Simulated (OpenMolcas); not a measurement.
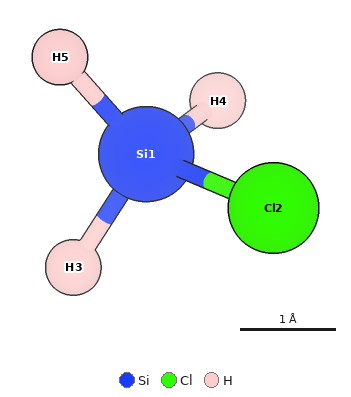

The input geometry (ball-and-stick view, seen at a tilt; atoms are numbered from 1 in the order of the input). Bond lengths as drawn: Cl–Si 2.05 Å and H–Si 1.48 Å.

**Single-point calculation of SiH₃Cl (charge +1)**

The run: single-point calculation of SiH₃Cl, charge +1, multiplicity 2. Method and program: HF/STO-3G, UHF (OpenMolcas 26.06).

The geometry is that of the parent species in another charge or spin state. The geometry comes from this level: PBE0-D4/def2-TZVP.

## The input
```
* ClH3Si Hartree-Fock

&gateway
  baslib = $CurrDir
  coord
  5
  angstrom
  Si      -0.112000       0.018600      -0.030900
  Cl       1.838300      -0.513500       0.329900
  H       -0.950900      -0.488300       1.079100
  H       -0.534700      -0.585700      -1.314900
  H       -0.190800       1.495400      -0.104700
  basis = STO-3G
  group = NoSym

&seward

&scf
  uhf
  charge = 1
  spin = 2
  scramble = 0.25
  prorbitals = 1 1
```

Machine: 1 thread of Intel Xeon (Granite Rapids), 64 GiB of memory available, shared host.

Run as:
```bash
export MOLCAS_MEM=1860
pymolcas step1.input > step1.log
```

## The program's output
```
--- Start Module: gateway ---

                                              &GATEWAY

                       available to each process: 1.9 GB of memory, 1 thread

 Basis Set     1 Label: SI.STO-3G
 Basis set is read from library:.
 basistype.tbl is not found

 Basis Set     2 Label: CL.STO-3G
 Basis set is read from library:.
 basistype.tbl is not found

 Basis Set     3 Label: H.STO-3G
 Basis set is read from library:.
 basistype.tbl is not found

++    Symmetry information:
      ---------------------

                    Character Table for C1

                             E
                    a        1  x, y, xy, Rz, z, xz, Ry, yz, Rx, I
--

++    Basis set information:
      ----------------------

      Basis set label: SI.STO-3G.........

      Electronic valence basis set:
      ------------------
      Associated Effective Charge  14.000000 au
      Associated Actual Charge     14.000000 au
      Nuclear Model: Point charge

      Shell  nPrim  nBasis  Cartesian Spherical Contaminant
         s       9       3        X
         p       6       2        X

      Basis set label: CL.STO-3G.........

      Electronic valence basis set:
      ------------------
      Associated Effective Charge  17.000000 au
      Associated Actual Charge     17.000000 au
      Nuclear Model: Point charge

      Shell  nPrim  nBasis  Cartesian Spherical Contaminant
         s       9       3        X
         p       6       2        X

      Basis set label: H.STO-3G.........

      Electronic valence basis set:
      ------------------
      Associated Effective Charge   1.000000 au
      Associated Actual Charge      1.000000 au
      Nuclear Model: Point charge

      Shell  nPrim  nBasis  Cartesian Spherical Contaminant
         s       3       1        X
--

++    Molecular structure info:
      -------------------------

                    ************************************************
                    **** Cartesian Coordinates / bohr, angstrom ****
                    ************************************************

     Center  Label                x              y              z                     x              y              z
        1      SI1             -0.211649       0.035149      -0.058393             -0.112000       0.018600      -0.030900
        2      CL2              3.473884      -0.970374       0.623421              1.838300      -0.513500       0.329900
        3      H3              -1.796941      -0.922753       2.039203             -0.950900      -0.488300       1.079100
        4      H4              -1.010437      -1.106813      -2.484801             -0.534700      -0.585700      -1.314900
        5      H5              -0.360560       2.825896      -0.197854             -0.190800       1.495400      -0.104700

                    ***************************************
                    *    InterNuclear Distances / bohr    *
                    ***************************************

               1 SI1           2 CL2           3 H3            4 H4            5 H5
    1 SI1      0.000000
    2 CL2      3.880605        0.000000
    3 H3       2.798327        5.457865        0.000000
    4 H4       2.798141        5.457910        4.595550        0.000000
    5 H5       2.798195        5.457941        4.595649        4.595505        0.000000

                    *******************************************
                    *    InterNuclear Distances / angstrom    *
                    *******************************************

               1 SI1           2 CL2           3 H3            4 H4            5 H5
    1 SI1      0.000000
    2 CL2      2.053528        0.000000
    3 H3       1.480811        2.888178        0.000000
    4 H4       1.480713        2.888202        2.431860        0.000000
    5 H5       1.480741        2.888218        2.431913        2.431836        0.000000

                    **************************************
                    *    Valence Bond Angles / degree    *
                    **************************************
                          Atom centers                 Phi
                      3 H3       1 SI1      4 H4       110.40
                      3 H3       1 SI1      5 H5       110.40
                      4 H4       1 SI1      5 H5       110.40
--

            Nuclear Potential Energy             86.33721820 au

--- Stop Module: gateway /rc=_RC_ALL_IS_WELL_ ---

--- Start Module: seward ---

                                              &SEWARD

                       available to each process: 1.9 GB of memory, 1 thread

               SEWARD will generate:
                  Multipole Moment integrals up to order  2
                  Kinetic Energy integrals
                  Nuclear Attraction integrals (point charge)
                  One-Electron Hamiltonian integrals
                  Velocity integrals
                  Orbital angular momentum around (  1.7033  -0.4873   0.2959 )
                  Velocity quadrupole around (  1.7033  -0.4873   0.2959 )
                  Two-Electron Repulsion integrals

                   Integrals are discarded if absolute value <: 1.00E-14
                   Integral cutoff threshold is set to       <: 1.00E-16

            Nuclear Potential Energy             86.33721820 au

      Basis set specifications :
      Symmetry species         a
      Basis functions           21

--- Stop Module: seward /rc=_RC_ALL_IS_WELL_ ---

--- Start Module: scf ---

                                                &SCF

                       available to each process: 1.9 GB of memory, 1 thread

++    Input section:
      --------------

      Header of the integral files:

      Cartesian coordinates in angstrom:
      -----------------------------------------------------
      No.  Label        X            Y            Z
      -----------------------------------------------------
       1   SI1       -0.11200000   0.01860000  -0.03090000
       2   CL2        1.83830000  -0.51350000   0.32990000
       3   H3        -0.95090000  -0.48830000   1.07910000
       4   H4        -0.53470000  -0.58570000  -1.31490000
       5   H5        -0.19080000   1.49540000  -0.10470000
      -----------------------------------------------------
      Nuclear repulsion energy =   86.33721820
--

++    Orbital specifications:
      -----------------------

      Symmetry species               1
                                     a
      Frozen orbitals                0
      Start temperature = 0.500
      End temperature   = 0.010
      Temperature Factor= 0.460
      Deleted orbitals               0
      Total number of orbitals      21
      Number of basis functions     21
--

      Molecular charge                           1.000

++    Optimization specifications:
      ----------------------------

      SCF Algorithm: Conventional USCF
      D(i)-D(i-1) density differences are used
      Number of density matrices in core                 5
      Maximum number of NDDO SCF iterations            400
      Maximum number of HF SCF iterations              400
      Threshold for SCF energy change             1.00E-09
      Threshold for density matrix                1.00E-04
      Threshold for Fock matrix                   1.50E-04
      Threshold for linear dependence             1.00E-09
      Threshold at which DIIS is turned on        1.50E-01
      Maximum depth in the DIIS procedure                5
      Maximum depth in the BFGS Hessian update          30
      Threshold at which QNR/C2DIIS is turned on  7.50E-02
      Threshold for Norm(delta) (QNR/C2DIIS)      1.00E-03
      All orbitals punched on: UHFORB
--

      Input vectors read from INPORB
      Orbital file label: *Guess orbitals
      Start orbitals are scrambled in order to introduce symmetry breaking

++ Convergence information
                               UHF SCF        iterations: Energy and convergence statistics

Iter     Tot. SCF        One-elec.       Two-elec.     Energy      Max Dij or  Max Fij      DNorm      TNorm      AccCon     Time
         Energy          Energy          Energy        Change      Delta Norm                                                in Sec.
   1  -737.864511975 -1184.637550126   360.435819955   0.00E+00    1.89E-01*   8.98E+00*    9.54E+00   1.03E+02   None         0.
   2  -739.774871925 -1193.612258888   367.500168768  -1.91E+00*   4.38E-01*   3.99E-01*    4.56E+00   1.04E+02   EDIIS        0.
   3  -741.156677233 -1188.696154917   361.202259488  -1.38E+00*   1.90E-01*   7.69E-02*    4.04E+00   1.03E+02   EDIIS        0.
   4  -741.462230109 -1191.232461967   363.433013662  -3.06E-01*   2.14E-01*   9.09E-02*    1.32E+00   1.04E+02   EDIIS        0.
   5  -741.532658883 -1189.382373375   361.512496296  -7.04E-02*   1.28E-01*   6.54E-02*    1.02E+00   1.03E+02   EDIIS        0.
   6  -741.611694747 -1189.735591888   361.786678945  -7.90E-02*   1.84E-01*   3.62E-02*    9.25E-01   1.03E+02   EDIIS        0.
   7  -741.619840388 -1189.462125208   361.505066624  -8.15E-03*   1.14E-01*   2.18E-02*    2.95E-01   1.03E+02   EDIIS        0.

       Fermi aufbau procedure completed!
      nOcc(alpha)=   17
      nOcc(beta) =   16

   8  -741.623902741 -1189.335536618   361.374415681  -4.06E-03*   1.74E-02*   5.58E-02*    2.04E-01   1.03E+02   c2DIIS       0.
   9  -741.628182725 -1189.198398639   361.232997718  -4.28E-03*   2.75E-02*   6.80E-03*    1.32E-01   1.03E+02   QNRc2DIIS    0.
  10  -741.628425455 -1189.157594620   361.191950969  -2.43E-04*   3.38E-02*   3.75E-03*    5.10E-02   1.03E+02   QNRc2DIIS    0.
  11  -741.628552878 -1189.134075582   361.168304508  -1.27E-04*   1.27E-02*   1.35E-03*    5.71E-02   1.03E+02   QNRc2DIIS    0.
  12  -741.628573602 -1189.134611897   361.168820100  -2.07E-05*   2.92E-02*   1.27E-03*    2.07E-02   1.03E+02   QNRc2DIIS    0.
  13  -741.628603968 -1189.141796204   361.175974040  -3.04E-05*   4.02E-03*   3.46E-04*    4.49E-02   1.03E+02   QNRc2DIIS    0.
  14  -741.628605252 -1189.142650078   361.176826630  -1.28E-06*   6.92E-03*   2.31E-04*    6.08E-03   1.03E+02   QNRc2DIIS    0.
  15  -741.628606738 -1189.142914068   361.177089135  -1.49E-06*   1.38E-03*   5.54E-05     1.04E-02   1.03E+02   QNRc2DIIS    0.
  16  -741.628606823 -1189.143346086   361.177521067  -8.52E-08*   1.08E-04    1.48E-05     2.03E-03   1.03E+02   QNRc2DIIS    0.
  17  -741.628606826 -1189.143105597   361.177280576  -2.57E-09*   6.53E-05    5.70E-06     1.98E-04   1.03E+02   QNRc2DIIS    0.
  18  -741.628606826 -1189.143038487   361.177213465  -5.44E-10    9.18E-06    3.51E-06     1.16E-04   1.03E+02   QNRc2DIIS    0.

       Convergence after  18 Iterations
--

 *****************************************************************************************************************************
 *                                             SCF/KS-DFT Program, Final results                                             *
 *                                                       Final Results                                                       *
 *****************************************************************************************************************************

::    Total SCF energy                               -741.6286068261
      One-electron energy                           -1189.1430384870
      Two-electron energy                             361.1772134649
      Nuclear repulsion energy                         86.3372181961
      Kinetic energy (interpolated)                   728.1481342043
      Virial theorem                                    1.0185133656
      Total spin, S(S+1)                                0.7530771547
      Total spin, S                                     0.5015373955
      Max non-diagonal density matrix element           0.0000042739
      Max non-diagonal Fock matrix element              0.0000015086

      All orbitals with orbital energies smaller than  E(LUMO)+0.5 are printed

++    Molecular orbitals:
      -------------------

      Title: UHF orbitals (alpha)

      Molecular orbitals for symmetry species 1: a

          Orbital            1         2         3         4         5         6         7         8         9        10
          Energy         -104.2106  -68.3263  -10.8741   -8.3317   -8.3127   -8.3074   -6.3028   -4.3286   -4.3261   -4.3261
          Occ. No.          1.0000    1.0000    1.0000    1.0000    1.0000    1.0000    1.0000    1.0000    1.0000    1.0000

          Orbital           11        12        13        14        15        16        17        18        19        20
          Energy           -1.4455   -0.9759   -0.8844   -0.8242   -0.8092   -0.6974   -0.6820    0.0306    0.2527    0.2679
          Occ. No.          1.0000    1.0000    1.0000    1.0000    1.0000    1.0000    1.0000    0.0000    0.0000    0.0000

          Orbital           21
          Energy            0.2746
          Occ. No.          0.0000

--

      All orbitals with orbital energies smaller than  E(LUMO)+0.5 are printed

++    Molecular orbitals:
      -------------------

      Title: UHF orbitals (beta)

      Molecular orbitals for symmetry species 1: a

          Orbital            1         2         3         4         5         6         7         8         9        10
          Energy         -104.2028  -68.3271  -10.8632   -8.3074   -8.3029   -8.2899   -6.3042   -4.3302   -4.3280   -4.3272
          Occ. No.          1.0000    1.0000    1.0000    1.0000    1.0000    1.0000    1.0000    1.0000    1.0000    1.0000

          Orbital           11        12        13        14        15        16        17        18
          Energy           -1.3360   -0.9581   -0.7945   -0.7827   -0.6956   -0.6737   -0.3131    0.0394
          Occ. No.          1.0000    1.0000    1.0000    1.0000    1.0000    1.0000    0.0000    0.0000

--

++    Molecular charges:
      ------------------

      Mulliken charges per centre and basis function type
      ---------------------------------------------------

                            SI1                     CL2                     H3                      H4                      H5
                     alpha        beta       alpha        beta       alpha        beta       alpha        beta       alpha        beta
      1s           2.5980      2.6208      3.0015      2.9927      0.5209      0.5091      0.5447      0.4649      0.5262      0.4993
      2px          1.1663      1.1908      1.8648      1.8450      0.0000      0.0000      0.0000      0.0000      0.0000      0.0000
      2pz          1.4037      1.4327      1.9905      1.3832      0.0000      0.0000      0.0000      0.0000      0.0000      0.0000
      2py          1.3982      1.4198      1.9851      1.6417      0.0000      0.0000      0.0000      0.0000      0.0000      0.0000
      Total        6.5662      6.6641      8.8420      7.8627      0.5209      0.5091      0.5447      0.4649      0.5262      0.4993
      Total             13.2303                 16.7047                  1.0299                  1.0096                  1.0255

      Charge            0.7697                  0.2953                 -0.0299                 -0.0096                 -0.0255

      Total electronic charge=   33.000000

      Total            charge=    1.000000
--

++    Molecular orbitals:
      -------------------

      Title: Natural orbitals

      Molecular orbitals for symmetry species 1: a

          Orbital            1         2         3         4         5         6         7         8         9        10
          Energy         -104.2067  -68.3267  -10.8684   -8.3105   -8.3099   -8.3050   -6.3035   -4.3294   -4.3270   -4.3265
          Occ. No.          2.0000    2.0000    2.0000    2.0000    2.0000    2.0000    2.0000    2.0000    2.0000    2.0000

          Orbital           11        12        13        14        15        16        17        18        19        20
          Energy           -1.0748   -0.7617   -0.8485   -0.7928   -1.1195   -0.7571   -0.5813    0.2441    0.0603    0.2660
          Occ. No.          2.0000    2.0000    2.0000    1.9999    1.9995    1.9991    1.0000    0.0009    0.0005    0.0001

          Orbital           21
          Energy            0.2682
          Occ. No.          0.0000

--

++    Molecular properties:
      ---------------------

      Charge (e):
                      =    1.0000
      Dipole Moment (debye):
      Origin of the operator (angstrom)=    0.9013   -0.2579    0.1566
                   X= -1.2945E+00               Y=  3.0667E-01               Z= -3.8341E-01           Total=  1.3844E+00
      Center of Charge (angstrom)
                     X=    0.63183600               Y=   -0.19402186               Z=    0.07674277
      Quadrupole Moment (debye*angstrom):
      Origin of the operator (angstrom)=    0.9013   -0.2579    0.1566
                  XX= -1.9029E+01              XY= -1.0578E+00              XZ=  1.0317E+00              YY= -2.2306E+01
                  YZ=  6.4003E-01              ZZ= -2.1831E+01
      In traceless form (debye*angstrom)
                  XX=  3.0394E+00              XY= -1.5867E+00              XZ=  1.5475E+00              YY= -1.8763E+00
                  YZ=  9.6004E-01              ZZ= -1.1631E+00
--

--- Stop Module: scf /rc=_RC_ALL_IS_WELL_ ---

.##################.
.# Happy landing! #.
.##################.

    Timing: Wall=1.10 User=0.81 System=0.26
```

## Results in brief

| quantity | value |
| --- | --- |
| outcome | converged |
| total energy | −741.628607 hartree |
| basis functions | 21 |
| ⟨S²⟩ | 0.753 |
| wall time | 1.3 s |
| peak memory | 0.37 GiB |
